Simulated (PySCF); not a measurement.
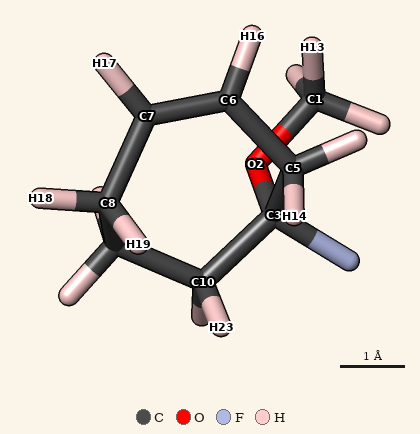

Fig. 1: The input geometry (stick view, seen at a tilt; atoms are numbered from 1 in the order of the input). Bond lengths as drawn: C–C 1.32 to 1.54 Å, C–F 1.41 Å, C–H 1.08 to 1.09 Å and C–O 1.38 to 1.42 Å.

**C8H13FO: NMR shielding calculation**

The run: NMR shielding calculation of C8H13FO, SMILES CO[C@@]1(F)CC=CCCC1. Method and program: GIAO PBE0/pcSseg-1 NMR shielding, non-relativistic, gas phase (PySCF 2.14.0).

The geometry comes from this level: GFN2-xTB. Figures and captions count atoms from 1; the log counts them from 0 in places.

## The program's output
```
coarse grid: 18920 points
cycle   1  E = -486.9215517732  dE =  1.344e+00  |g| = 7.744e-01  |ddm| = 4.201e+00
cycle   2  E = -486.8469710974  dE =  7.458e-02  |g| = 1.048e+00  |ddm| = 1.360e+00
cycle   3  E = -487.0359727109  dE = -1.890e-01  |g| = 8.909e-02  |ddm| = 8.099e-01
cycle   4  E = -487.0372210681  dE = -1.248e-03  |g| = 4.499e-02  |ddm| = 1.002e-01
cycle   5  E = -487.0376598903  dE = -4.388e-04  |g| = 1.027e-02  |ddm| = 4.431e-02
cycle   6  E = -487.0376779689  dE = -1.808e-05  |g| = 5.342e-03  |ddm| = 1.197e-02
cycle   7  E = -487.0376849556  dE = -6.987e-06  |g| = 5.611e-04  |ddm| = 4.595e-03
final grid: 182312 points
cycle   8  E = -487.1192175900  dE = -1.012e-04  |g| = 1.319e-02  |ddm| = 5.317e-02
cycle   9  E = -487.1191915161  dE =  2.607e-05  |g| = 1.786e-02  |ddm| = 2.343e-02
cycle  10  E = -487.1192549127  dE = -6.340e-05  |g| = 1.522e-03  |ddm| = 1.350e-02
cycle  11  E = -487.1192553429  dE = -4.302e-07  |g| = 3.941e-04  |ddm| = 1.611e-03
cycle  12  E = -487.1192553733  dE = -3.037e-08  |g| = 1.088e-04  |ddm| = 4.461e-04
cycle  13  E = -487.1192553752  dE = -1.913e-09  |g| = 5.183e-05  |ddm| = 1.295e-04
cycle  14  E = -487.1192553756  dE = -4.247e-10  |g| = 6.569e-06  |ddm| = 4.128e-05
```

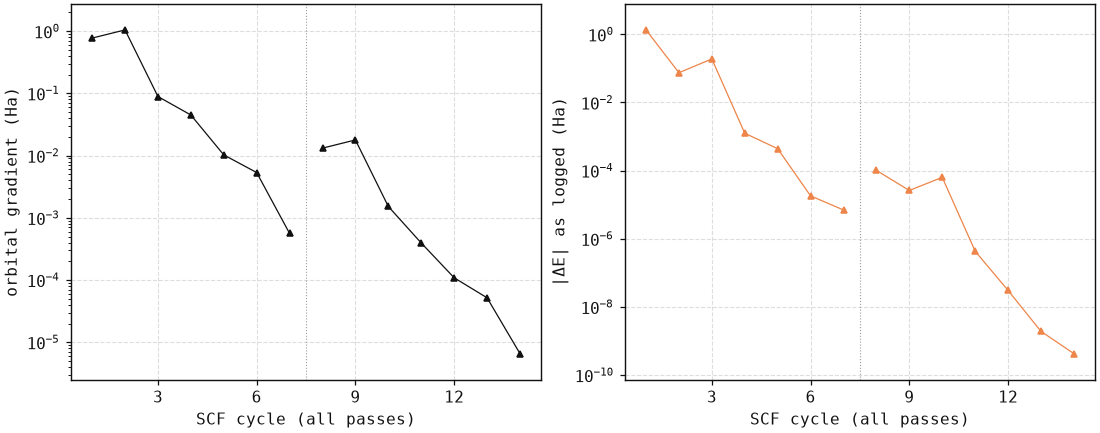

Fig. 2: Convergence of the self-consistent field: orbital gradient and size of the energy change against the SCF cycle. The dotted line marks the change from a coarse to the final integration grid. The first 7 cycles use a coarse grid, the final grid takes over at cycle 8, and the field converges after 14 cycles in all.

```
converged SCF energy = -487.1192553756

GIAO shielding tensors (ppm)
atom      isotropic    diamagn.    paramagn.     s11        s22        s33       span
  0 C      135.464     244.263    -108.799    107.245    115.362    183.787     76.542
  1 O      257.453     399.403    -141.950    190.486    277.934    303.940    113.455
  2 C       69.182     244.673    -175.491     47.467     59.696    100.382     52.915
  3 F      298.008     476.807    -178.799    215.353    295.932    382.738    167.385
  4 C      148.406     251.032    -102.626    120.990    153.327    170.900     49.910
  5 C       54.752     256.366    -201.614    -64.229     69.663    158.823    223.051
  6 C       41.276     254.192    -212.916    -80.122     48.424    155.527    235.649
  7 C      154.920     249.219     -94.298    142.150    154.795    167.816     25.666
  8 C      160.411     247.256     -86.845    151.290    160.910    169.033     17.743
  9 C      137.913     247.863    -109.950    126.422    132.920    154.397     27.975
 10 H       28.142      28.489      -0.347     23.665     25.659     35.103     11.438
 11 H       27.843      28.809      -0.966     23.303     26.024     34.202     10.899
 12 H       28.364      30.739      -2.375     23.512     27.563     34.017     10.505
 13 H       28.866      31.717      -2.851     26.654     27.204     32.739      6.085
 14 H       28.913      31.920      -3.007     25.964     27.513     33.261      7.298
 15 H       25.636      31.792      -6.156     22.992     26.256     27.660      4.668
 16 H       25.294      30.940      -5.645     22.684     25.593     27.605      4.920
 17 H       29.447      29.639      -0.192     24.393     27.654     36.293     11.900
 18 H       29.618      30.586      -0.968     26.976     27.626     34.252      7.276
 19 H       30.211      29.703       0.508     24.327     28.694     37.614     13.287
 20 H       30.025      31.173      -1.148     26.433     29.451     34.190      7.757
 21 H       29.305      30.672      -1.367     25.005     28.786     34.123      9.118
 22 H       29.853      31.490      -1.637     26.643     29.019     33.896      7.253
```

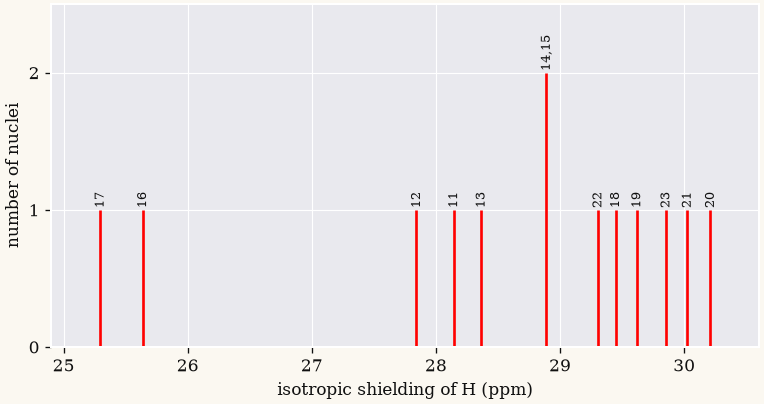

Fig. 3: Isotropic shieldings of the hydrogen nuclei in this fixed geometry, labelled by atom number; shielding grows to the right, so chemical shift grows to the left. The least shielded is H17 (25.3 ppm), the most shielded H20 (30.2 ppm).

The run was set up as follows.

## Input file
```
{"job": {"kind": "nmr", "xc": "PBE0", "basis": "pcSseg-1"}, "charge": 0, "multiplicity": 1}
C      2.573853     0.390561    -0.724650
O      1.475559    -0.495654    -0.608237
C      0.834282    -0.536711     0.609437
F      1.751590    -1.034216     1.564490
C      0.372675     0.821285     1.167967
C     -0.358781     1.646321     0.153790
C     -1.495730     1.277327    -0.414484
C     -2.199248    -0.014625    -0.126032
C     -1.359686    -1.240316    -0.505254
C     -0.279742    -1.580260     0.516520
H      3.056463     0.135102    -1.665831
H      3.280980     0.251435     0.097291
H      2.243163     1.432492    -0.757943
H     -0.273004     0.611493     2.024751
H      1.250786     1.354381     1.535383
H      0.089415     2.594791    -0.108591
H     -1.960086     1.928256    -1.141737
H     -3.137093    -0.043018    -0.682176
H     -2.443295    -0.069339     0.939653
H     -2.019608    -2.106320    -0.590765
H     -0.889826    -1.074276    -1.475520
H      0.197364    -2.521754     0.237208
H     -0.714785    -1.699971     1.510686
```

The first line tells a small driver script what to run in PySCF; the rest is the geometry in Å.

Command:
```bash
OMP_NUM_THREADS=1 python <driver script> task.json out
```

## Results in brief

| quantity | value |
| --- | --- |
| outcome | converged |
| total energy | −487.119255 hartree |
| HOMO | −7.10 eV |
| LUMO | 0.22 eV |
| dipole moment | 1.55 D |
| isotropic shielding, C | 41.3 to 160.4 ppm |
| isotropic shielding, O | 257.5 ppm |
| isotropic shielding, F | 298.0 ppm |
| isotropic shielding, H | 25.3 to 30.2 ppm |
| hardware | 1 CPU thread, shared host |
| wall time | 2.9 min |
| peak memory | 1.1 GiB |

Hardware used: one thread of Intel Xeon at 2.5 GHz. The machine was shared with other jobs.
